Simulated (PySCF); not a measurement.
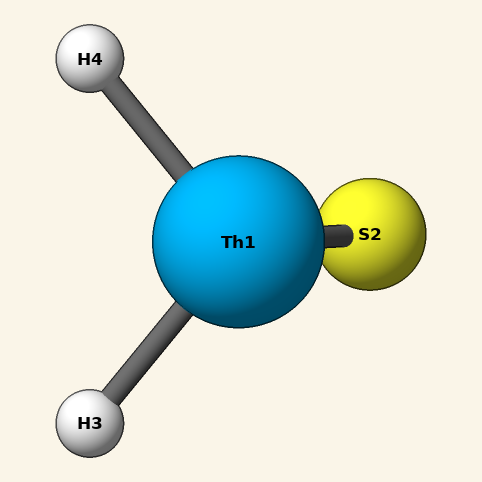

The questions are on atomic polar tensor charges. The species is neutral and a spin singlet. The geometry was computed by an optimisation with B3LYP/RSC97/def2-SVP with core potentials. Properties computed with RKS-based B3LYP, Th Stuttgart RSC 1997 with ECP60, S def2-SVP, H def2-SVP; scalar-relativistic core potentials; density fitting (PySCF 2.14.0).

List the atomic polar tensor charges.

| atom | value (e) |
| --- | --- |
| Th1 | 1.56 |
| S2 | −0.73 |
| H3 | −0.41 |
| H4 | −0.41 |

The search tried a few shapes and spins; others may lie lower.

Cost: the PySCF run behind this (4 atoms in its input) took 44 s of wall time on 4 threads (processor not recorded).
